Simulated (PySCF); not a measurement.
**CH3: single-point calculation**

The run: single-point calculation of CH3, multiplicity 2. Method and program: M06-L/def2-SVP, UKS (PySCF 2.14.0).

The geometry was optimised with PBE0-D4/def2-TZVP.

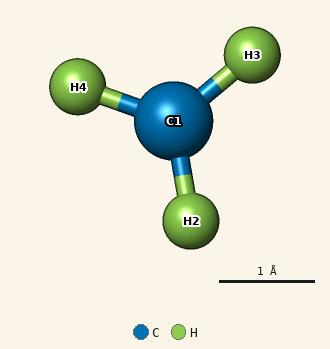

Figure 1. The input geometry (ball-and-stick view, seen at a tilt; atoms are numbered from 1 in the order of the input). Bond lengths as drawn: C–H 1.08 Å.

The input (run.py):
```python
from pyscf import gto, dft

system = gto.Mole()
system.atom = [
    ('C', (-0.545433, -0.733617, 1.202552)),
    ('H', (-1.457478, -0.803608, 0.628310)),
    ('H', (0.200549, -1.511041, 1.128044)),
    ('H', (-0.377606, 0.115972, 1.848016)),
]
system.basis = 'def2-svp'
system.verbose = 3
system.spin = 1
system.charge = 0
system.max_memory = 1860
system.build()

myscf = dft.UKS(system)
myscf.xc = 'm06-l'
myscf.grids.level = 5
myscf.conv_tol = 1e-10
myscf.kernel()
if not myscf.converged:
    myscf = myscf.newton().run(myscf.mo_coeff, myscf.mo_occ)

e_final = myscf.e_tot
print(f'total energy: {e_final:.8f} hartree')
```

Launch command:
```bash
OMP_NUM_THREADS=1 python run.py
```

What the program printed:
```
WARN: HOMO -0.218790821020258 >= LUMO -0.21879082102026

converged SCF energy = -39.7967860606017  <S^2> = 0.75644244  2S+1 = 2.0064321
total energy: -39.79678606 hartree
```

Summary:

- outcome: converged
- total energy: −39.796786 hartree
- basis functions: 29
- ⟨S²⟩: 0.756
- dipole moment: 0.00 D
- hardware: 1 thread of Arm Neoverse V1, 112 GiB of memory available, shared host
- wall time: 5.7 s
- peak memory: 0.24 GiB
